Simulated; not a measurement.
## Molecular dynamics, with input and output: AlBH$_{3}$F (part 1 of 3)

System: AlBH$_{3}$F.
Method: RKS B3LYP/6-31G.

It belongs to a series of runs on one base structure; here: dynamics from the start. Figures and captions count atoms from 1; the log counts them from 0 in places.

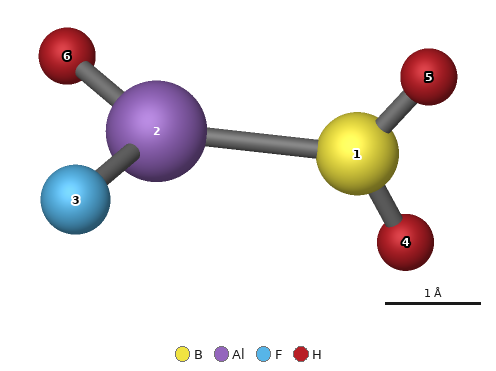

Fig. 1: The structure as given in the input (ball-and-stick view, seen at a tilt; atoms are numbered from 1 in the order of the input). Sticks mark near contacts.

Input
```yaml
crystal:
  periodic: [false, false, false]
  atoms:
    - { symbol: B, position_ang: [-0.825783, 0.430401, -0.682173] }
    - { symbol: Al, position_ang: [0.70526, -0.308776, 0.600533] }
    - { symbol: F, position_ang: [1.160073, -1.966565, 0.484291] }
    - { symbol: H, position_ang: [-1.983081, 0.386586, -0.378393] }
    - { symbol: H, position_ang: [-0.57817, 0.943004, -1.735475] }
    - { symbol: H, position_ang: [1.521702, 0.51535, 1.711207] }
basis:
  gaussian: { orbitals: "6-31G" }
hamiltonian:
  xc: b3lyp
md:
  timestep: 1.0
  n_steps: 150
  ensemble: nvt_nose_hoover
  temperature: 1000.0
  initial_velocities: maxwell_boltzmann
  seed: 227387
  nose_hoover: { tau: 20.0, chain_length: 3 }
```

Machine: 1 thread of Intel Xeon @ 2.60GHz (Ice Lake), 24 GiB of memory available, shared host.

Launch command:
```bash
dft run input.yaml --threads 1 --pin off --max-ram 2048MiB --backend cpu --events-out ev --progress --plain --runs-dir out
```

What the program printed
```
Engine: dft, x86_64-unknown-linux-gnu
Functional definition: B3LYP
  parameter a0 = 0.2
  parameter ax = 0.72
  parameter ac = 0.81
  exchange = (1 - a0 - ax)*slater_x + ax*b88_x + a0*exact_x
  correlation = (1 - ac)*vwn_rpa_c + ac*lyp_c
475 factors; integrals over basis functions are off by at most 2.3e-4 eV
mean field evaluation 1: about -10035.7381 eV, gradient 3.8e1 eV
mean field evaluation 2: about -10026.1110 eV, gradient 8.6e1 eV
mean field evaluation 4: about -10038.4223 eV, gradient 2.1e0 eV
mean field evaluation 8: about -10038.4331 eV, gradient 8.0e-3 eV
mean field -10038.43310644 eV, -368.9056123673 hartree, gradient 2.3e-5 eV, S^2 0.000000; 0 other end points of the search recorded, 0 dependent functions left out
the calculation of the forces begins
reference -10038.43335755 eV, -368.9056215954 hartree; 15, 15 occupied and 22, 22 virtual orbitals, 475 factors
md step     0: t =     0.00 fs  T =  1000.0 K  F+E_penalty+E_count = -10038.43310644 eV  E_kin = 0.517040 eV  conserved = -10037.91606644 eV  (21 SCF iters)
these checks for a lower state are left out or cut short: starts, cluster_reference, orbital_swaps, neighbouring_geometries, increment
475 factors; integrals over basis functions are off by at most 2.4e-4 eV
mean field evaluation 16: about -10038.4195 eV, gradient 2.1e-2 eV
mean field -10038.41954982 eV, -368.9051141706 hartree, gradient 2.9e-5 eV, S^2 0.000000; 0 other end points of the search recorded, 0 dependent functions left out
the calculation of the forces begins
reference -10038.41980138 eV, -368.9051234153 hartree; 15, 15 occupied and 22, 22 virtual orbitals, 475 factors
md step     1: t =     1.00 fs  T =   974.4 K  F+E_penalty+E_count = -10038.41954982 eV  E_kin = 0.503812 eV  conserved = -10037.91574552 eV  (23 SCF iters)
[... from here on the SCF iterations and repeated set-up lines of each step are left out, up to the last step ...]
md step     2: t =     2.00 fs  T =   908.9 K  F+E_penalty+E_count = -10038.38454599 eV  E_kin = 0.469927 eV  conserved = -10037.91470856 eV  (22 SCF iters)
md step     3: t =     3.00 fs  T =   833.2 K  F+E_penalty+E_count = -10038.34423258 eV  E_kin = 0.430806 eV  conserved = -10037.91379761 eV  (22 SCF iters)
md step     4: t =     4.00 fs  T =   774.1 K  F+E_penalty+E_count = -10038.31284957 eV  E_kin = 0.400216 eV  conserved = -10037.91361008 eV  (22 SCF iters)
md step     5: t =     5.00 fs  T =   737.9 K  F+E_penalty+E_count = -10038.29362516 eV  E_kin = 0.381505 eV  conserved = -10037.91411020 eV  (22 SCF iters)
md step     6: t =     6.00 fs  T =   711.1 K  F+E_penalty+E_count = -10038.27903286 eV  E_kin = 0.367668 eV  conserved = -10037.91483050 eV  (22 SCF iters)
md step     7: t =     7.00 fs  T =   673.2 K  F+E_penalty+E_count = -10038.25785577 eV  E_kin = 0.348053 eV  conserved = -10037.91522339 eV  (22 SCF iters)
md step     8: t =     8.00 fs  T =   612.7 K  F+E_penalty+E_count = -10038.22383339 eV  E_kin = 0.316771 eV  conserved = -10037.91488017 eV  (22 SCF iters)
md step     9: t =     9.00 fs  T =   538.9 K  F+E_penalty+E_count = -10038.18190553 eV  E_kin = 0.278634 eV  conserved = -10037.91386253 eV  (22 SCF iters)
md step    10: t =    10.00 fs  T =   478.9 K  F+E_penalty+E_count = -10038.14686778 eV  E_kin = 0.247600 eV  conserved = -10037.91297880 eV  (22 SCF iters)
md step    11: t =    11.00 fs  T =   455.7 K  F+E_penalty+E_count = -10038.13140910 eV  E_kin = 0.235615 eV  conserved = -10037.91308193 eV  (22 SCF iters)
md step    12: t =    12.00 fs  T =   467.6 K  F+E_penalty+E_count = -10038.13407554 eV  E_kin = 0.241775 eV  conserved = -10037.91388511 eV  (23 SCF iters)
md step    13: t =    13.00 fs  T =   494.2 K  F+E_penalty+E_count = -10038.14300907 eV  E_kin = 0.255533 eV  conserved = -10037.91434936 eV  (23 SCF iters)
md step    14: t =    14.00 fs  T =   521.6 K  F+E_penalty+E_count = -10038.15045967 eV  E_kin = 0.269678 eV  conserved = -10037.91410042 eV  (24 SCF iters)
md step    15: t =    15.00 fs  T =   553.5 K  F+E_penalty+E_count = -10038.15883086 eV  E_kin = 0.286191 eV  conserved = -10037.91369495 eV  (24 SCF iters)
md step    16: t =    16.00 fs  T =   599.6 K  F+E_penalty+E_count = -10038.17345471 eV  E_kin = 0.310026 eV  conserved = -10037.91375870 eV  (24 SCF iters)
md step    17: t =    17.00 fs  T =   659.0 K  F+E_penalty+E_count = -10038.19355506 eV  E_kin = 0.340735 eV  conserved = -10037.91430939 eV  (23 SCF iters)
md step    18: t =    18.00 fs  T =   717.9 K  F+E_penalty+E_count = -10038.21132404 eV  E_kin = 0.371187 eV  conserved = -10037.91490333 eV  (22 SCF iters)
md step    19: t =    19.00 fs  T =   759.9 K  F+E_penalty+E_count = -10038.21790976 eV  E_kin = 0.392892 eV  conserved = -10037.91510625 eV  (23 SCF iters)
md step    20: t =    20.00 fs  T =   778.3 K  F+E_penalty+E_count = -10038.21001712 eV  E_kin = 0.402417 eV  conserved = -10037.91469180 eV  (23 SCF iters)
md step    21: t =    21.00 fs  T =   783.8 K  F+E_penalty+E_count = -10038.19362393 eV  E_kin = 0.405261 eV  conserved = -10037.91376255 eV  (24 SCF iters)
md step    22: t =    22.00 fs  T =   801.1 K  F+E_penalty+E_count = -10038.18222245 eV  E_kin = 0.414212 eV  conserved = -10037.91300820 eV  (23 SCF iters)
md step    23: t =    23.00 fs  T =   849.5 K  F+E_penalty+E_count = -10038.18619097 eV  E_kin = 0.439245 eV  conserved = -10037.91334212 eV  (23 SCF iters)
md step    24: t =    24.00 fs  T =   918.7 K  F+E_penalty+E_count = -10038.19945245 eV  E_kin = 0.475026 eV  conserved = -10037.91462766 eV  (24 SCF iters)
md step    25: t =    25.00 fs  T =   970.9 K  F+E_penalty+E_count = -10038.20115406 eV  E_kin = 0.501978 eV  conserved = -10037.91550076 eV  (24 SCF iters)
md step    26: t =    26.00 fs  T =   974.5 K  F+E_penalty+E_count = -10038.17515084 eV  E_kin = 0.503864 eV  conserved = -10037.91496133 eV  (22 SCF iters)
md step    27: t =    27.00 fs  T =   934.6 K  F+E_penalty+E_count = -10038.12580869 eV  E_kin = 0.483212 eV  conserved = -10037.91339205 eV  (23 SCF iters)
md step    28: t =    28.00 fs  T =   887.8 K  F+E_penalty+E_count = -10038.07418179 eV  E_kin = 0.459039 eV  conserved = -10037.91201160 eV  (22 SCF iters)
md step    29: t =    29.00 fs  T =   872.7 K  F+E_penalty+E_count = -10038.04073209 eV  E_kin = 0.451218 eV  conserved = -10037.91166662 eV  (22 SCF iters)
md step    30: t =    30.00 fs  T =   903.8 K  F+E_penalty+E_count = -10038.03189542 eV  E_kin = 0.467300 eV  conserved = -10037.91219883 eV  (22 SCF iters)
md step    31: t =    31.00 fs  T =   970.4 K  F+E_penalty+E_count = -10038.04057150 eV  E_kin = 0.501756 eV  conserved = -10037.91293214 eV  (23 SCF iters)
md step    32: t =    32.00 fs  T =  1051.9 K  F+E_penalty+E_count = -10038.05522095 eV  E_kin = 0.543884 eV  conserved = -10037.91332296 eV  (23 SCF iters)
md step    33: t =    33.00 fs  T =  1133.7 K  F+E_penalty+E_count = -10038.06842167 eV  E_kin = 0.586185 eV  conserved = -10037.91311651 eV  (23 SCF iters)
md step    34: t =    34.00 fs  T =  1216.0 K  F+E_penalty+E_count = -10038.08111594 eV  E_kin = 0.628738 eV  conserved = -10037.91257474 eV  (23 SCF iters)
md step    35: t =    35.00 fs  T =  1306.8 K  F+E_penalty+E_count = -10038.09883631 eV  E_kin = 0.675643 eV  conserved = -10037.91258232 eV  (23 SCF iters)
md step    36: t =    36.00 fs  T =  1400.5 K  F+E_penalty+E_count = -10038.11975066 eV  E_kin = 0.724089 eV  conserved = -10037.91354269 eV  (22 SCF iters)
md step    37: t =    37.00 fs  T =  1470.3 K  F+E_penalty+E_count = -10038.12981849 eV  E_kin = 0.760179 eV  conserved = -10037.91440998 eV  (22 SCF iters)
md step    38: t =    38.00 fs  T =  1493.5 K  F+E_penalty+E_count = -10038.11722739 eV  E_kin = 0.772205 eV  conserved = -10037.91396209 eV  (23 SCF iters)
md step    39: t =    39.00 fs  T =  1482.5 K  F+E_penalty+E_count = -10038.08929787 eV  E_kin = 0.766504 eV  conserved = -10037.91244253 eV  (23 SCF iters)
md step    40: t =    40.00 fs  T =  1478.5 K  F+E_penalty+E_count = -10038.06893563 eV  E_kin = 0.764464 eV  conserved = -10037.91137852 eV  (22 SCF iters)
md step    41: t =    41.00 fs  T =  1511.9 K  F+E_penalty+E_count = -10038.07246797 eV  E_kin = 0.781697 eV  conserved = -10037.91192909 eV  (21 SCF iters)
md step    42: t =    42.00 fs  T =  1570.2 K  F+E_penalty+E_count = -10038.09271755 eV  E_kin = 0.811873 eV  conserved = -10037.91352582 eV  (22 SCF iters)
md step    43: t =    43.00 fs  T =  1611.3 K  F+E_penalty+E_count = -10038.10645018 eV  E_kin = 0.833088 eV  conserved = -10037.91472197 eV  (22 SCF iters)
md step    44: t =    44.00 fs  T =  1600.1 K  F+E_penalty+E_count = -10038.09513102 eV  E_kin = 0.827317 eV  conserved = -10037.91481105 eV  (22 SCF iters)
md step    45: t =    45.00 fs  T =  1532.6 K  F+E_penalty+E_count = -10038.05654471 eV  E_kin = 0.792419 eV  conserved = -10037.91387228 eV  (22 SCF iters)
md step    46: t =    46.00 fs  T =  1436.1 K  F+E_penalty+E_count = -10038.00453724 eV  E_kin = 0.742521 eV  conserved = -10037.91221203 eV  (23 SCF iters)
md step    47: t =    47.00 fs  T =  1357.7 K  F+E_penalty+E_count = -10037.96353410 eV  E_kin = 0.701970 eV  conserved = -10037.91062824 eV  (22 SCF iters)
md step    48: t =    48.00 fs  T =  1338.5 K  F+E_penalty+E_count = -10037.95562548 eV  E_kin = 0.692033 eV  conserved = -10037.91042705 eV  (23 SCF iters)
md step    49: t =    49.00 fs  T =  1380.8 K  F+E_penalty+E_count = -10037.98223364 eV  E_kin = 0.713909 eV  conserved = -10037.91191779 eV  (22 SCF iters)
md step    50: t =    50.00 fs  T =  1443.6 K  F+E_penalty+E_count = -10038.02084213 eV  E_kin = 0.746411 eV  conserved = -10037.91357345 eV  (23 SCF iters)
md step    51: t =    51.00 fs  T =  1481.8 K  F+E_penalty+E_count = -10038.04671747 eV  E_kin = 0.766144 eV  conserved = -10037.91385530 eV  (23 SCF iters)
md step    52: t =    52.00 fs  T =  1484.9 K  F+E_penalty+E_count = -10038.05480395 eV  E_kin = 0.767752 eV  conserved = -10037.91307289 eV  (22 SCF iters)
md step    53: t =    53.00 fs  T =  1471.6 K  F+E_penalty+E_count = -10038.05604710 eV  E_kin = 0.760882 eV  conserved = -10037.91269147 eV  (23 SCF iters)
md step    54: t =    54.00 fs  T =  1455.7 K  F+E_penalty+E_count = -10038.05772044 eV  E_kin = 0.752655 eV  conserved = -10037.91304330 eV  (22 SCF iters)
md step    55: t =    55.00 fs  T =  1436.4 K  F+E_penalty+E_count = -10038.05823058 eV  E_kin = 0.742655 eV  conserved = -10037.91310381 eV  (22 SCF iters)
md step    56: t =    56.00 fs  T =  1418.6 K  F+E_penalty+E_count = -10038.05964651 eV  E_kin = 0.733489 eV  conserved = -10037.91247351 eV  (22 SCF iters)
md step    57: t =    57.00 fs  T =  1421.5 K  F+E_penalty+E_count = -10038.07255402 eV  E_kin = 0.734992 eV  conserved = -10037.91190858 eV  (22 SCF iters)
md step    58: t =    58.00 fs  T =  1459.9 K  F+E_penalty+E_count = -10038.10551209 eV  E_kin = 0.754834 eV  conserved = -10037.91205280 eV  (22 SCF iters)
md step    59: t =    59.00 fs  T =  1528.1 K  F+E_penalty+E_count = -10038.15582848 eV  E_kin = 0.790088 eV  conserved = -10037.91267792 eV  (22 SCF iters)
md step    60: t =    60.00 fs  T =  1604.4 K  F+E_penalty+E_count = -10038.21237542 eV  E_kin = 0.829553 eV  conserved = -10037.91335283 eV  (22 SCF iters)
md step    61: t =    61.00 fs  T =  1662.8 K  F+E_penalty+E_count = -10038.26206236 eV  E_kin = 0.859735 eV  conserved = -10037.91415397 eV  (22 SCF iters)
md step    62: t =    62.00 fs  T =  1676.3 K  F+E_penalty+E_count = -10038.29084542 eV  E_kin = 0.866727 eV  conserved = -10037.91502519 eV  (22 SCF iters)
md step    63: t =    63.00 fs  T =  1624.6 K  F+E_penalty+E_count = -10038.28668849 eV  E_kin = 0.840003 eV  conserved = -10037.91513990 eV  (22 SCF iters)
md step    64: t =    64.00 fs  T =  1513.8 K  F+E_penalty+E_count = -10038.25101440 eV  E_kin = 0.782702 eV  conserved = -10037.91399104 eV  (22 SCF iters)
md step    65: t =    65.00 fs  T =  1382.9 K  F+E_penalty+E_count = -10038.20383195 eV  E_kin = 0.715027 eV  conserved = -10037.91256359 eV  (24 SCF iters)
md step    66: t =    66.00 fs  T =  1275.7 K  F+E_penalty+E_count = -10038.16854603 eV  E_kin = 0.659579 eV  conserved = -10037.91222158 eV  (23 SCF iters)
md step    67: t =    67.00 fs  T =  1206.4 K  F+E_penalty+E_count = -10038.15258297 eV  E_kin = 0.623752 eV  conserved = -10037.91291623 eV  (23 SCF iters)
md step    68: t =    68.00 fs  T =  1159.9 K  F+E_penalty+E_count = -10038.14747137 eV  E_kin = 0.599735 eV  conserved = -10037.91372397 eV  (23 SCF iters)
md step    69: t =    69.00 fs  T =  1114.8 K  F+E_penalty+E_count = -10038.14171802 eV  E_kin = 0.576377 eV  conserved = -10037.91422616 eV  (24 SCF iters)
md step    70: t =    70.00 fs  T =  1056.6 K  F+E_penalty+E_count = -10038.12781252 eV  E_kin = 0.546304 eV  conserved = -10037.91445487 eV  (23 SCF iters)
md step    71: t =    71.00 fs  T =   980.4 K  F+E_penalty+E_count = -10038.10274295 eV  E_kin = 0.506923 eV  conserved = -10037.91429979 eV  (24 SCF iters)
md step    72: t =    72.00 fs  T =   893.1 K  F+E_penalty+E_count = -10038.06959411 eV  E_kin = 0.461755 eV  conserved = -10037.91360770 eV  (24 SCF iters)
md step    73: t =    73.00 fs  T =   814.5 K  F+E_penalty+E_count = -10038.03899448 eV  E_kin = 0.421136 eV  conserved = -10037.91273371 eV  (23 SCF iters)
md step    74: t =    74.00 fs  T =   766.9 K  F+E_penalty+E_count = -10038.02342229 eV  E_kin = 0.396533 eV  conserved = -10037.91243266 eV  (23 SCF iters)
md step    75: t =    75.00 fs  T =   756.7 K  F+E_penalty+E_count = -10038.02674288 eV  E_kin = 0.391234 eV  conserved = -10037.91284308 eV  (24 SCF iters)
md step    76: t =    76.00 fs  T =   772.1 K  F+E_penalty+E_count = -10038.04258920 eV  E_kin = 0.399224 eV  conserved = -10037.91322489 eV  (23 SCF iters)
md step    77: t =    77.00 fs  T =   801.0 K  F+E_penalty+E_count = -10038.06444666 eV  E_kin = 0.414143 eV  conserved = -10037.91318672 eV  (23 SCF iters)
md step    78: t =    78.00 fs  T =   839.5 K  F+E_penalty+E_count = -10038.09113065 eV  E_kin = 0.434033 eV  conserved = -10037.91335288 eV  (22 SCF iters)
md step    79: t =    79.00 fs  T =   880.2 K  F+E_penalty+E_count = -10038.11934373 eV  E_kin = 0.455075 eV  conserved = -10037.91413451 eV  (23 SCF iters)
md step    80: t =    80.00 fs  T =   904.7 K  F+E_penalty+E_count = -10038.13893667 eV  E_kin = 0.467747 eV  conserved = -10037.91488714 eV  (22 SCF iters)
md step    81: t =    81.00 fs  T =   897.8 K  F+E_penalty+E_count = -10038.14131454 eV  E_kin = 0.464217 eV  conserved = -10037.91495421 eV  (22 SCF iters)
md step    82: t =    82.00 fs  T =   862.9 K  F+E_penalty+E_count = -10038.12803630 eV  E_kin = 0.446132 eV  conserved = -10037.91442959 eV  (23 SCF iters)
md step    83: t =    83.00 fs  T =   819.2 K  F+E_penalty+E_count = -10038.10942006 eV  E_kin = 0.423549 eV  conserved = -10037.91371156 eV  (24 SCF iters)
md step    84: t =    84.00 fs  T =   791.4 K  F+E_penalty+E_count = -10038.09845192 eV  E_kin = 0.409165 eV  conserved = -10037.91310021 eV  (24 SCF iters)
md step    85: t =    85.00 fs  T =   798.7 K  F+E_penalty+E_count = -10038.10558060 eV  E_kin = 0.412984 eV  conserved = -10037.91292320 eV  (24 SCF iters)
md step    86: t =    86.00 fs  T =   845.0 K  F+E_penalty+E_count = -10038.13327710 eV  E_kin = 0.436908 eV  conserved = -10037.91356363 eV  (24 SCF iters)
md step    87: t =    87.00 fs  T =   909.0 K  F+E_penalty+E_count = -10038.17069789 eV  E_kin = 0.469990 eV  conserved = -10037.91494914 eV  (24 SCF iters)
md step    88: t =    88.00 fs  T =   949.5 K  F+E_penalty+E_count = -10038.19570312 eV  E_kin = 0.490909 eV  conserved = -10037.91616292 eV  (23 SCF iters)
md step    89: t =    89.00 fs  T =   931.6 K  F+E_penalty+E_count = -10038.18907163 eV  E_kin = 0.481667 eV  conserved = -10037.91603030 eV  (23 SCF iters)
```

The B3LYP/6-31G dynamics run behind this (6 atoms in its input) took 2.3 min on one thread of Intel Xeon at 2.6 GHz (Ice Lake). The machine was shared, so the time is rough. The program was a development build.
